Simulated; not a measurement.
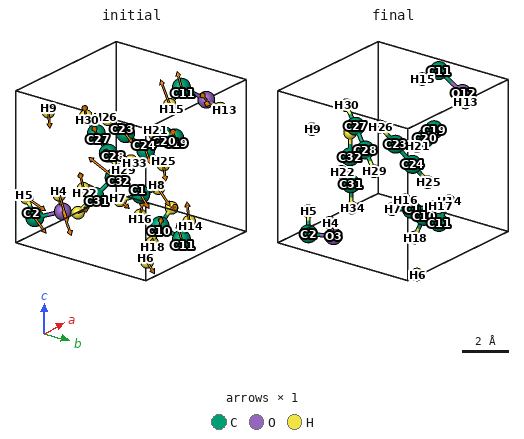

The structure of an amorphous cell of composition H10C6O before (left) and after (right) a relaxation, at one scale. The orange arrows give the displacements, at their true length.

A ball-and-stick model of the cell of the calculation (origin shifted), seen from a free direction.

The cell holds 2 CH3CH2OH + 4 C2H2. The run prepares the start of a later molecular dynamics calculation, from a guessed geometry.

Level of theory: DFT PBE-D3(BJ), scalar-relativistic, plane waves, PAW.

The input:
```yaml
accuracy: low
crystal:
  lattice:
    - [7.23807, 0.0, 0.0]
    - [0.0, 7.23807, 0.0]
    - [0.0, 0.0, 7.23807]
  atoms:
    - { symbol: C, position: [0.0072382, 0.5269145, 0.2509453] }
    - { symbol: C, position: [0.1296592, 0.3880329, 0.3476849] }
    - { symbol: O, position: [0.312267, 0.4622893, 0.3484394] }
    - { symbol: H, position: [0.3919571, 0.3738649, 0.4104017] }
    - { symbol: H, position: [0.0801033, 0.3643197, 0.4892758] }
    - { symbol: H, position: [0.1254894, 0.2548881, 0.2747384] }
    - { symbol: H, position: [-0.1355017, 0.4777607, 0.2458207] }
    - { symbol: H, position: [0.0106758, 0.6586809, 0.324274] }
    - { symbol: H, position: [0.0560081, 0.5493792, 0.109991] }
    - { symbol: C, position: [0.5402972, 0.0339936, 0.3248987] }
    - { symbol: C, position: [0.6976997, 0.0778143, 0.1947536] }
    - { symbol: O, position: [0.6936894, 0.2722076, 0.1622671] }
    - { symbol: H, position: [0.79447, 0.3016408, 0.0786868] }
    - { symbol: H, position: [0.8299116, 0.0358132, 0.2565761] }
    - { symbol: H, position: [0.6812315, 0.0007204, 0.0649405] }
    - { symbol: H, position: [0.5358878, -0.1138825, 0.3553992] }
    - { symbol: H, position: [0.5575465, 0.1097979, 0.454156] }
    - { symbol: H, position: [0.4090427, 0.0747467, 0.2627478] }
    - { symbol: C, position: [0.9277825, 0.8483579, 0.7299318] }
    - { symbol: C, position: [0.7790002, 0.8829935, 0.7999021] }
    - { symbol: H, position: [0.6485992, 0.9133501, 0.8612279] }
    - { symbol: H, position: [1.0581835, 0.8180013, 0.668606] }
    - { symbol: C, position: [0.2348024, 0.0052528, 1.0206922] }
    - { symbol: C, position: [0.2389516, 0.1570078, 0.9486864] }
    - { symbol: H, position: [0.2425882, 0.2900142, 0.8855765] }
    - { symbol: H, position: [0.2311658, -0.1277536, 1.0838021] }
    - { symbol: C, position: [0.6345081, 0.4722676, 0.7596807] }
    - { symbol: C, position: [0.7104297, 0.5051694, 0.6134446] }
    - { symbol: H, position: [0.7769716, 0.5340064, 0.4852752] }
    - { symbol: H, position: [0.5679661, 0.4434307, 0.8878502] }
    - { symbol: C, position: [0.2806652, 0.7337072, 0.5260511] }
    - { symbol: C, position: [0.4144637, 0.7786126, 0.6172273] }
    - { symbol: H, position: [0.5317321, 0.8179702, 0.6971392] }
    - { symbol: H, position: [0.1633969, 0.6943495, 0.4461392] }
basis:
  ecutwfc: 420.0
kpoints:
  mp_grid: { grid: [1, 1, 1] }
hamiltonian:
  xc: pbe
  dispersion: d3bj
scf:
  occupations: { method: fermi_dirac, width: 0.02 }
  lower_state_search: "off"
relax:
  f_tol: 0.3
  max_steps: 15
  adjacent_minimum: "off"
output:
  write_density: true
  write_potential: true
  elf: true
  volumetric_format: npy
```

Launched with:
```bash
dft run input.yaml --threads 1 --pin off --max-ram 3072MiB --backend cpu --events-out ev --progress --plain --runs-dir out
```

Q: What changed between the two?

A: The relaxation stopped without meeting its thresholds, so the last structure isn't shown to be converged. It used up its limit of 15 steps. The energy falls by 61.6 meV per atom in 14 geometry steps. The largest force component goes from 1.4 to 0.39 eV/Å. The forces were under the threshold at step 7 (counted from 0), but the run went on from there. H33 moves most: 2.31 Å roughly along [−2 −3 2]. By element the largest moves are H 2.31 Å, C 1.52 Å, O 1.26 Å. The lattice vectors keep their values. Some distances before and after: C11–O12 1.427 → 1.444 Å, C20–H21 1.066 → 1.075 Å, C19–C20 1.216 → 1.208 Å, C19–H22 1.066 → 1.073 Å. Bond angles that change, for instance: C10–C11–O12 107.1° → 109.5°, C20–C19–H22 180.0° → 177.8°, C2–C1–H8 110.0° → 112.0°.

Limits of the set-up: the program's low-accuracy preset was used; the periodic images lie only 7.2 Å apart, so the values are limited by the cell's size.

A run of the PBE-D3(BJ) relaxation behind this (34 atoms in its input) lasted 48 s of wall time on one thread of Intel Xeon Platinum 8259CL (Skylake/Cascade Lake). The host was shared, so the time is rough. The program was a development build.
